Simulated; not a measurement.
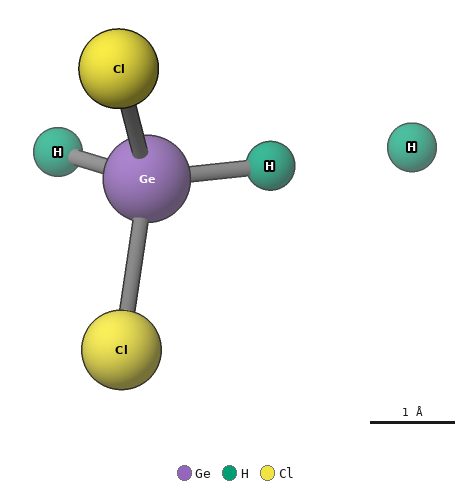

*The input geometry (ball-and-stick view, seen at a tilt). Sticks mark near contacts.*

Bond lengths as drawn: Cl–Ge 2.17 Å and Ge–H 1.55 to 1.56 Å.

Molecular dynamics of GeH3Cl2 (part 1 of 5)

The run: molecular dynamics of GeH3Cl2, multiplicity 2. Method and program: UKS PBE-D4/def2-SVP.

It belongs to a series of runs on one base structure; here: dynamics from the highest image of the converged band.

### Input
```yaml
crystal:
  periodic: [false, false, false]
  atoms:
    - { symbol: Ge, position_ang: [-0.0072, -0.013312, -0.052843] }
    - { symbol: H, position_ang: [0.026681, 0.045817, 1.503859] }
    - { symbol: Cl, position_ang: [2.035461, -0.00034, -0.783357] }
    - { symbol: Cl, position_ang: [-1.017237, 1.762024, -0.783688] }
    - { symbol: H, position_ang: [-0.71973, -1.247496, -0.653627] }
    - { symbol: H, position_ang: [-7.5e-05, 9.0e-06, 3.334854] }
magnetization:
  spin_polarized: true
  initial_magnetization: 1
basis:
  gaussian: { orbitals: def2-SVP }
hamiltonian:
  xc: pbe
  dispersion: d4
md:
  timestep: 0.5
  n_steps: 200
  ensemble: nve
  temperature: 300.0
  initial_velocities: maxwell_boltzmann
  seed: 6085
```

Launch command:
```bash
dft run input.yaml --threads 2 --pin off --max-ram 3072MiB --backend cpu --events-out ev --progress --plain --runs-dir out
```

### The program's output
```
Engine: dft, aarch64-unknown-linux-gnu
Functional definition: PBE
  parameter kappa = 0.804
  parameter beta = 0.06672455060314922
  exchange = pbe_x(kappa = kappa, mu = beta*pi^2/3)
  correlation = pbe_c(beta = beta)
915 factors; their error is unknown
mean field evaluation 1: about -81576.9259 eV, gradient 1.7e1 eV
mean field evaluation 2: about -81576.4713 eV, gradient 2.3e1 eV
mean field evaluation 4: about -81577.8711 eV, gradient 9.2e-1 eV
mean field evaluation 8: about -81577.8214 eV, gradient 5.3e-2 eV
mean field evaluation 16: about -81577.8214 eV, gradient 2.0e-5 eV
mean field -81577.82140869 eV, -2997.9296413359 hartree, gradient 2.0e-5 eV, S^2 0.750997; 0 other end points of the search recorded, 0 dependent functions left out
the calculation of the forces begins
reference -81577.82144450 eV, -2997.9296426520 hartree; 35, 34 occupied and 48, 49 virtual orbitals, 915 factors
md step     0: t =     0.00 fs  T =   300.0 K  F+E_penalty+E_count = -81577.95675506 eV  E_kin = 0.155112 eV  conserved = -81577.80164306 eV  (29 SCF iters)
these checks for a lower state are left out or cut short: starts, cluster_reference, orbital_swaps, neighbouring_geometries, increment
915 factors; their error is unknown
mean field -81577.82047525 eV, -2997.9296070327 hartree, gradient 2.4e-5 eV, S^2 0.751016; 0 other end points of the search recorded, 0 dependent functions left out
the calculation of the forces begins
reference -81577.82051102 eV, -2997.9296083472 hartree; 35, 34 occupied and 48, 49 virtual orbitals, 915 factors
md step     1: t =     0.50 fs  T =   298.3 K  F+E_penalty+E_count = -81577.95585893 eV  E_kin = 0.154216 eV  conserved = -81577.80164245 eV  (28 SCF iters)
[... from here on the SCF iterations and repeated set-up lines of each step are left out, up to the last step ...]
md step     2: t =     1.00 fs  T =   292.4 K  F+E_penalty+E_count = -81577.95279480 eV  E_kin = 0.151170 eV  conserved = -81577.80162492 eV  (28 SCF iters)
md step     3: t =     1.50 fs  T =   282.9 K  F+E_penalty+E_count = -81577.94786469 eV  E_kin = 0.146273 eV  conserved = -81577.80159196 eV  (28 SCF iters)
md step     4: t =     2.00 fs  T =   270.9 K  F+E_penalty+E_count = -81577.94160971 eV  E_kin = 0.140061 eV  conserved = -81577.80154828 eV  (28 SCF iters)
md step     5: t =     2.50 fs  T =   257.7 K  F+E_penalty+E_count = -81577.93473513 eV  E_kin = 0.133234 eV  conserved = -81577.80150118 eV  (27 SCF iters)
md step     6: t =     3.00 fs  T =   244.7 K  F+E_penalty+E_count = -81577.92799309 eV  E_kin = 0.126533 eV  conserved = -81577.80145965 eV  (27 SCF iters)
md step     7: t =     3.50 fs  T =   233.3 K  F+E_penalty+E_count = -81577.92204397 eV  E_kin = 0.120612 eV  conserved = -81577.80143176 eV  (27 SCF iters)
md step     8: t =     4.00 fs  T =   224.2 K  F+E_penalty+E_count = -81577.91733081 eV  E_kin = 0.115908 eV  conserved = -81577.80142271 eV  (25 SCF iters)
md step     9: t =     4.50 fs  T =   217.7 K  F+E_penalty+E_count = -81577.91399922 eV  E_kin = 0.112566 eV  conserved = -81577.80143334 eV  (23 SCF iters)
md step    10: t =     5.00 fs  T =   213.6 K  F+E_penalty+E_count = -81577.91188516 eV  E_kin = 0.110425 eV  conserved = -81577.80145969 eV  (24 SCF iters)
md step    11: t =     5.50 fs  T =   211.0 K  F+E_penalty+E_count = -81577.91057379 eV  E_kin = 0.109079 eV  conserved = -81577.80149470 eV  (25 SCF iters)
md step    12: t =     6.00 fs  T =   208.8 K  F+E_penalty+E_count = -81577.90950976 eV  E_kin = 0.107980 eV  conserved = -81577.80152980 eV  (28 SCF iters)
md step    13: t =     6.50 fs  T =   206.1 K  F+E_penalty+E_count = -81577.90812908 eV  E_kin = 0.106571 eV  conserved = -81577.80155758 eV  (27 SCF iters)
md step    14: t =     7.00 fs  T =   201.9 K  F+E_penalty+E_count = -81577.90597781 eV  E_kin = 0.104405 eV  conserved = -81577.80157295 eV  (28 SCF iters)
md step    15: t =     7.50 fs  T =   195.8 K  F+E_penalty+E_count = -81577.90279428 eV  E_kin = 0.101221 eV  conserved = -81577.80157367 eV  (28 SCF iters)
md step    16: t =     8.00 fs  T =   187.6 K  F+E_penalty+E_count = -81577.89854450 eV  E_kin = 0.096984 eV  conserved = -81577.80156068 eV  (27 SCF iters)
md step    17: t =     8.50 fs  T =   177.7 K  F+E_penalty+E_count = -81577.89341207 eV  E_kin = 0.091875 eV  conserved = -81577.80153706 eV  (27 SCF iters)
md step    18: t =     9.00 fs  T =   166.8 K  F+E_penalty+E_count = -81577.88775433 eV  E_kin = 0.086248 eV  conserved = -81577.80150658 eV  (27 SCF iters)
md step    19: t =     9.50 fs  T =   155.8 K  F+E_penalty+E_count = -81577.88204080 eV  E_kin = 0.080567 eV  conserved = -81577.80147372 eV  (24 SCF iters)
md step    20: t =    10.00 fs  T =   145.7 K  F+E_penalty+E_count = -81577.87678419 eV  E_kin = 0.075342 eV  conserved = -81577.80144248 eV  (23 SCF iters)
md step    21: t =    10.50 fs  T =   137.4 K  F+E_penalty+E_count = -81577.87247590 eV  E_kin = 0.071060 eV  conserved = -81577.80141606 eV  (27 SCF iters)
md step    22: t =    11.00 fs  T =   131.8 K  F+E_penalty+E_count = -81577.86953185 eV  E_kin = 0.068134 eV  conserved = -81577.80139736 eV  (23 SCF iters)
md step    23: t =    11.50 fs  T =   129.3 K  F+E_penalty+E_count = -81577.86824908 eV  E_kin = 0.066861 eV  conserved = -81577.80138807 eV  (20 SCF iters)
md step    24: t =    12.00 fs  T =   130.3 K  F+E_penalty+E_count = -81577.86877695 eV  E_kin = 0.067388 eV  conserved = -81577.80138903 eV  (22 SCF iters)
md step    25: t =    12.50 fs  T =   134.8 K  F+E_penalty+E_count = -81577.87110168 eV  E_kin = 0.069701 eV  conserved = -81577.80140070 eV  (22 SCF iters)
md step    26: t =    13.00 fs  T =   142.4 K  F+E_penalty+E_count = -81577.87504262 eV  E_kin = 0.073621 eV  conserved = -81577.80142171 eV  (25 SCF iters)
md step    27: t =    13.50 fs  T =   152.4 K  F+E_penalty+E_count = -81577.88026660 eV  E_kin = 0.078816 eV  conserved = -81577.80145068 eV  (25 SCF iters)
md step    28: t =    14.00 fs  T =   164.1 K  F+E_penalty+E_count = -81577.88631459 eV  E_kin = 0.084830 eV  conserved = -81577.80148497 eV  (25 SCF iters)
md step    29: t =    14.50 fs  T =   176.2 K  F+E_penalty+E_count = -81577.89264662 eV  E_kin = 0.091126 eV  conserved = -81577.80152083 eV  (24 SCF iters)
md step    30: t =    15.00 fs  T =   187.9 K  F+E_penalty+E_count = -81577.89870164 eV  E_kin = 0.097148 eV  conserved = -81577.80155361 eV  (28 SCF iters)
md step    31: t =    15.50 fs  T =   198.0 K  F+E_penalty+E_count = -81577.90397010 eV  E_kin = 0.102391 eV  conserved = -81577.80157885 eV  (27 SCF iters)
md step    32: t =    16.00 fs  T =   205.9 K  F+E_penalty+E_count = -81577.90806820 eV  E_kin = 0.106476 eV  conserved = -81577.80159197 eV  (27 SCF iters)
md step    33: t =    16.50 fs  T =   211.2 K  F+E_penalty+E_count = -81577.91080543 eV  E_kin = 0.109215 eV  conserved = -81577.80159004 eV  (27 SCF iters)
md step    34: t =    17.00 fs  T =   214.0 K  F+E_penalty+E_count = -81577.91222703 eV  E_kin = 0.110654 eV  conserved = -81577.80157285 eV  (27 SCF iters)
md step    35: t =    17.50 fs  T =   214.8 K  F+E_penalty+E_count = -81577.91261666 eV  E_kin = 0.111074 eV  conserved = -81577.80154310 eV  (27 SCF iters)
md step    36: t =    18.00 fs  T =   214.6 K  F+E_penalty+E_count = -81577.91245091 eV  E_kin = 0.110944 eV  conserved = -81577.80150698 eV  (27 SCF iters)
md step    37: t =    18.50 fs  T =   214.4 K  F+E_penalty+E_count = -81577.91230452 eV  E_kin = 0.110832 eV  conserved = -81577.80147205 eV  (26 SCF iters)
md step    38: t =    19.00 fs  T =   215.2 K  F+E_penalty+E_count = -81577.91272628 eV  E_kin = 0.111279 eV  conserved = -81577.80144694 eV  (26 SCF iters)
md step    39: t =    19.50 fs  T =   217.9 K  F+E_penalty+E_count = -81577.91410916 eV  E_kin = 0.112671 eV  conserved = -81577.80143791 eV  (26 SCF iters)
md step    40: t =    20.00 fs  T =   222.7 K  F+E_penalty+E_count = -81577.91659311 eV  E_kin = 0.115146 eV  conserved = -81577.80144751 eV  (26 SCF iters)
md step    41: t =    20.50 fs  T =   229.3 K  F+E_penalty+E_count = -81577.92002608 eV  E_kin = 0.118553 eV  conserved = -81577.80147357 eV  (27 SCF iters)
md step    42: t =    21.00 fs  T =   236.9 K  F+E_penalty+E_count = -81577.92399597 eV  E_kin = 0.122486 eV  conserved = -81577.80151030 eV  (27 SCF iters)
md step    43: t =    21.50 fs  T =   244.4 K  F+E_penalty+E_count = -81577.92792192 eV  E_kin = 0.126373 eV  conserved = -81577.80154936 eV  (29 SCF iters)
md step    44: t =    22.00 fs  T =   250.7 K  F+E_penalty+E_count = -81577.93118078 eV  E_kin = 0.129598 eV  conserved = -81577.80158280 eV  (28 SCF iters)
md step    45: t =    22.50 fs  T =   254.6 K  F+E_penalty+E_count = -81577.93323279 eV  E_kin = 0.131628 eV  conserved = -81577.80160434 eV  (28 SCF iters)
md step    46: t =    23.00 fs  T =   255.5 K  F+E_penalty+E_count = -81577.93372014 eV  E_kin = 0.132110 eV  conserved = -81577.80161059 eV  (27 SCF iters)
md step    47: t =    23.50 fs  T =   253.2 K  F+E_penalty+E_count = -81577.93252230 eV  E_kin = 0.130920 eV  conserved = -81577.80160254 eV  (30 SCF iters)
md step    48: t =    24.00 fs  T =   247.9 K  F+E_penalty+E_count = -81577.92975857 eV  E_kin = 0.128179 eV  conserved = -81577.80157999 eV  (29 SCF iters)
md step    49: t =    24.50 fs  T =   240.2 K  F+E_penalty+E_count = -81577.92576439 eV  E_kin = 0.124217 eV  conserved = -81577.80154769 eV  (29 SCF iters)
md step    50: t =    25.00 fs  T =   231.2 K  F+E_penalty+E_count = -81577.92103164 eV  E_kin = 0.119522 eV  conserved = -81577.80150976 eV  (29 SCF iters)
md step    51: t =    25.50 fs  T =   221.8 K  F+E_penalty+E_count = -81577.91614477 eV  E_kin = 0.114674 eV  conserved = -81577.80147031 eV  (28 SCF iters)
md step    52: t =    26.00 fs  T =   213.3 K  F+E_penalty+E_count = -81577.91171710 eV  E_kin = 0.110284 eV  conserved = -81577.80143266 eV  (28 SCF iters)
md step    53: t =    26.50 fs  T =   206.8 K  F+E_penalty+E_count = -81577.90833712 eV  E_kin = 0.106938 eV  conserved = -81577.80139928 eV  (28 SCF iters)
md step    54: t =    27.00 fs  T =   203.4 K  F+E_penalty+E_count = -81577.90652805 eV  E_kin = 0.105157 eV  conserved = -81577.80137128 eV  (28 SCF iters)
md step    55: t =    27.50 fs  T =   203.8 K  F+E_penalty+E_count = -81577.90672515 eV  E_kin = 0.105375 eV  conserved = -81577.80134985 eV  (29 SCF iters)
md step    56: t =    28.00 fs  T =   208.7 K  F+E_penalty+E_count = -81577.90926507 eV  E_kin = 0.107931 eV  conserved = -81577.80133361 eV  (29 SCF iters)
md step    57: t =    28.50 fs  T =   218.7 K  F+E_penalty+E_count = -81577.91439719 eV  E_kin = 0.113076 eV  conserved = -81577.80132109 eV  (30 SCF iters)
md step    58: t =    29.00 fs  T =   234.0 K  F+E_penalty+E_count = -81577.92230903 eV  E_kin = 0.121000 eV  conserved = -81577.80130930 eV  (29 SCF iters)
md step    59: t =    29.50 fs  T =   255.1 K  F+E_penalty+E_count = -81577.93317397 eV  E_kin = 0.131880 eV  conserved = -81577.80129396 eV  (30 SCF iters)
md step    60: t =    30.00 fs  T =   282.3 K  F+E_penalty+E_count = -81577.94722213 eV  E_kin = 0.145953 eV  conserved = -81577.80126875 eV  (29 SCF iters)
md step    61: t =    30.50 fs  T =   316.4 K  F+E_penalty+E_count = -81577.96484120 eV  E_kin = 0.163616 eV  conserved = -81577.80122513 eV  (30 SCF iters)
md step    62: t =    31.00 fs  T =   358.9 K  F+E_penalty+E_count = -81577.98671097 eV  E_kin = 0.185559 eV  conserved = -81577.80115241 eV  (29 SCF iters)
md step    63: t =    31.50 fs  T =   411.8 K  F+E_penalty+E_count = -81578.01397266 eV  E_kin = 0.212934 eV  conserved = -81577.80103891 eV  (29 SCF iters)
md step    64: t =    32.00 fs  T =   478.8 K  F+E_penalty+E_count = -81578.04842188 eV  E_kin = 0.247546 eV  conserved = -81577.80087624 eV  (28 SCF iters, 3 dispersion substeps)
md step    65: t =    32.50 fs  T =   564.8 K  F+E_penalty+E_count = -81578.09267482 eV  E_kin = 0.292008 eV  conserved = -81577.80066676 eV  (28 SCF iters, 3 dispersion substeps)
md step    66: t =    33.00 fs  T =   676.4 K  F+E_penalty+E_count = -81578.15016924 eV  E_kin = 0.349718 eV  conserved = -81577.80045174 eV  (29 SCF iters, 3 dispersion substeps)
md step    67: t =    33.50 fs  T =   820.5 K  F+E_penalty+E_count = -81578.22461204 eV  E_kin = 0.424237 eV  conserved = -81577.80037553 eV  (30 SCF iters, 3 dispersion substeps)
md step    68: t =    34.00 fs  T =  1000.1 K  F+E_penalty+E_count = -81578.31790624 eV  E_kin = 0.517094 eV  conserved = -81577.80081259 eV  (30 SCF iters, 3 dispersion substeps)
md step    69: t =    34.50 fs  T =  1203.1 K  F+E_penalty+E_count = -81578.42457258 eV  E_kin = 0.622041 eV  conserved = -81577.80253192 eV  (29 SCF iters, 3 dispersion substeps)
md step    70: t =    35.00 fs  T =  1381.0 K  F+E_penalty+E_count = -81578.52076689 eV  E_kin = 0.714039 eV  conserved = -81577.80672839 eV  (29 SCF iters, 3 dispersion substeps)
md step    71: t =    35.50 fs  T =  1423.8 K  F+E_penalty+E_count = -81578.54966420 eV  E_kin = 0.736159 eV  conserved = -81577.81350491 eV  (29 SCF iters, 3 dispersion substeps)
md step    72: t =    36.00 fs  T =  1205.1 K  F+E_penalty+E_count = -81578.44192935 eV  E_kin = 0.623080 eV  conserved = -81577.81884885 eV  (26 SCF iters, 3 dispersion substeps)
md step    73: t =    36.50 fs  T =   677.9 K  F+E_penalty+E_count = -81578.15984075 eV  E_kin = 0.350479 eV  conserved = -81577.80936190 eV  (27 SCF iters, 3 dispersion substeps)
md step    74: t =    37.00 fs  T =   201.6 K  F+E_penalty+E_count = -81577.89089683 eV  E_kin = 0.104239 eV  conserved = -81577.78665773 eV  (26 SCF iters, 3 dispersion substeps)
md step    75: t =    37.50 fs  T =   309.8 K  F+E_penalty+E_count = -81577.95188262 eV  E_kin = 0.160200 eV  conserved = -81577.79168227 eV  (27 SCF iters, 3 dispersion substeps)
md step    76: t =    38.00 fs  T =   894.8 K  F+E_penalty+E_count = -81578.27693243 eV  E_kin = 0.462630 eV  conserved = -81577.81430259 eV  (27 SCF iters, 3 dispersion substeps)
md step    77: t =    38.50 fs  T =  1384.2 K  F+E_penalty+E_count = -81578.53462058 eV  E_kin = 0.715712 eV  conserved = -81577.81890818 eV  (27 SCF iters, 3 dispersion substeps)
md step    78: t =    39.00 fs  T =  1531.0 K  F+E_penalty+E_count = -81578.60388602 eV  E_kin = 0.791611 eV  conserved = -81577.81227455 eV  (27 SCF iters, 3 dispersion substeps)
md step    79: t =    39.50 fs  T =  1435.3 K  F+E_penalty+E_count = -81578.54806697 eV  E_kin = 0.742113 eV  conserved = -81577.80595370 eV  (29 SCF iters, 3 dispersion substeps)
md step    80: t =    40.00 fs  T =  1221.1 K  F+E_penalty+E_count = -81578.43378213 eV  E_kin = 0.631380 eV  conserved = -81577.80240221 eV  (31 SCF iters, 3 dispersion substeps)
md step    81: t =    40.50 fs  T =   987.9 K  F+E_penalty+E_count = -81578.31167968 eV  E_kin = 0.510794 eV  conserved = -81577.80088597 eV  (31 SCF iters, 3 dispersion substeps)
md step    82: t =    41.00 fs  T =   778.0 K  F+E_penalty+E_count = -81578.20273389 eV  E_kin = 0.402275 eV  conserved = -81577.80045937 eV  (31 SCF iters, 3 dispersion substeps)
md step    83: t =    41.50 fs  T =   604.5 K  F+E_penalty+E_count = -81578.11300721 eV  E_kin = 0.312542 eV  conserved = -81577.80046513 eV  (32 SCF iters, 3 dispersion substeps)
md step    84: t =    42.00 fs  T =   466.7 K  F+E_penalty+E_count = -81578.04189342 eV  E_kin = 0.241296 eV  conserved = -81577.80059768 eV  (30 SCF iters, 3 dispersion substeps)
md step    85: t =    42.50 fs  T =   360.2 K  F+E_penalty+E_count = -81577.98700469 eV  E_kin = 0.186261 eV  conserved = -81577.80074375 eV  (32 SCF iters, 3 dispersion substeps)
md step    86: t =    43.00 fs  T =   280.5 K  F+E_penalty+E_count = -81577.94587709 eV  E_kin = 0.145005 eV  conserved = -81577.80087170 eV  (32 SCF iters, 3 dispersion substeps)
md step    87: t =    43.50 fs  T =   223.2 K  F+E_penalty+E_count = -81577.91640513 eV  E_kin = 0.115427 eV  conserved = -81577.80097846 eV  (32 SCF iters, 3 dispersion substeps)
md step    88: t =    44.00 fs  T =   185.2 K  F+E_penalty+E_count = -81577.89684984 eV  E_kin = 0.095780 eV  conserved = -81577.80106962 eV  (27 SCF iters, 3 dispersion substeps)
md step    89: t =    44.50 fs  T =   163.6 K  F+E_penalty+E_count = -81577.88573493 eV  E_kin = 0.084583 eV  conserved = -81577.80115168 eV  (27 SCF iters, 3 dispersion substeps)
md step    90: t =    45.00 fs  T =   155.7 K  F+E_penalty+E_count = -81577.88174613 eV  E_kin = 0.080518 eV  conserved = -81577.80122765 eV  (26 SCF iters, 3 dispersion substeps)
md step    91: t =    45.50 fs  T =   159.3 K  F+E_penalty+E_count = -81577.88367746 eV  E_kin = 0.082380 eV  conserved = -81577.80129764 eV  (32 SCF iters, 3 dispersion substeps)
md step    92: t =    46.00 fs  T =   172.3 K  F+E_penalty+E_count = -81577.89042998 eV  E_kin = 0.089073 eV  conserved = -81577.80135671 eV  (32 SCF iters, 3 dispersion substeps)
md step    93: t =    46.50 fs  T =   192.8 K  F+E_penalty+E_count = -81577.90107789 eV  E_kin = 0.099678 eV  conserved = -81577.80140002 eV  (32 SCF iters, 3 dispersion substeps)
md step    94: t =    47.00 fs  T =   219.6 K  F+E_penalty+E_count = -81577.91498192 eV  E_kin = 0.113567 eV  conserved = -81577.80141483 eV  (32 SCF iters, 3 dispersion substeps)
md step    95: t =    47.50 fs  T =   252.6 K  F+E_penalty+E_count = -81577.93197436 eV  E_kin = 0.130588 eV  conserved = -81577.80138649 eV  (32 SCF iters, 3 dispersion substeps)
md step    96: t =    48.00 fs  T =   292.6 K  F+E_penalty+E_count = -81577.95258830 eV  E_kin = 0.151289 eV  conserved = -81577.80129895 eV  (30 SCF iters, 3 dispersion substeps)
md step    97: t =    48.50 fs  T =   342.7 K  F+E_penalty+E_count = -81577.97831583 eV  E_kin = 0.177180 eV  conserved = -81577.80113627 eV  (31 SCF iters, 3 dispersion substeps)
md step    98: t =    49.00 fs  T =   408.0 K  F+E_penalty+E_count = -81578.01185820 eV  E_kin = 0.210969 eV  conserved = -81577.80088907 eV  (31 SCF iters, 3 dispersion substeps)
md step    99: t =    49.50 fs  T =   496.5 K  F+E_penalty+E_count = -81578.05728591 eV  E_kin = 0.256720 eV  conserved = -81577.80056602 eV  (31 SCF iters, 3 dispersion substeps)
md step   100: t =    50.00 fs  T =   618.4 K  F+E_penalty+E_count = -81578.11993449 eV  E_kin = 0.319714 eV  conserved = -81577.80022090 eV  (31 SCF iters, 3 dispersion substeps)
md step   101: t =    50.50 fs  T =   784.4 K  F+E_penalty+E_count = -81578.20559816 eV  E_kin = 0.405576 eV  conserved = -81577.80002170 eV  (31 SCF iters, 3 dispersion substeps)
md step   102: t =    51.00 fs  T =  1000.8 K  F+E_penalty+E_count = -81578.31783785 eV  E_kin = 0.517448 eV  conserved = -81577.80038973 eV  (31 SCF iters, 3 dispersion substeps)
md step   103: t =    51.50 fs  T =  1254.8 K  F+E_penalty+E_count = -81578.45093695 eV  E_kin = 0.648764 eV  conserved = -81577.80217261 eV  (30 SCF iters, 3 dispersion substeps)
md step   104: t =    52.00 fs  T =  1494.7 K  F+E_penalty+E_count = -81578.57901967 eV  E_kin = 0.772804 eV  conserved = -81577.80621588 eV  (29 SCF iters, 3 dispersion substeps)
md step   105: t =    52.50 fs  T =  1618.0 K  F+E_penalty+E_count = -81578.64982969 eV  E_kin = 0.836555 eV  conserved = -81577.81327470 eV  (29 SCF iters, 3 dispersion substeps)
md step   106: t =    53.00 fs  T =  1485.8 K  F+E_penalty+E_count = -81578.58748638 eV  E_kin = 0.768217 eV  conserved = -81577.81926947 eV  (26 SCF iters, 3 dispersion substeps)
md step   107: t =    53.50 fs  T =  1021.5 K  F+E_penalty+E_count = -81578.33908048 eV  E_kin = 0.528131 eV  conserved = -81577.81094960 eV  (26 SCF iters, 3 dispersion substeps)
md step   108: t =    54.00 fs  T =   547.2 K  F+E_penalty+E_count = -81578.07053322 eV  E_kin = 0.282917 eV  conserved = -81577.78761662 eV  (27 SCF iters, 3 dispersion substeps)
md step   109: t =    54.50 fs  T =   604.7 K  F+E_penalty+E_count = -81578.10321850 eV  E_kin = 0.312648 eV  conserved = -81577.79057053 eV  (27 SCF iters, 3 dispersion substeps)
md step   110: t =    55.00 fs  T =  1131.1 K  F+E_penalty+E_count = -81578.39881721 eV  E_kin = 0.584832 eV  conserved = -81577.81398542 eV  (26 SCF iters, 3 dispersion substeps)
md step   111: t =    55.50 fs  T =  1558.8 K  F+E_penalty+E_count = -81578.62566662 eV  E_kin = 0.805981 eV  conserved = -81577.81968584 eV  (27 SCF iters, 3 dispersion substeps)
```

Run time: the PBE-D4/def2-SVP dynamics run behind this (6 atoms in its input) took 6 min of wall time on 2 threads of Arm Neoverse V1, with a peak memory of 0.14 GiB. The host was shared, so the time is rough. The program was a development build.
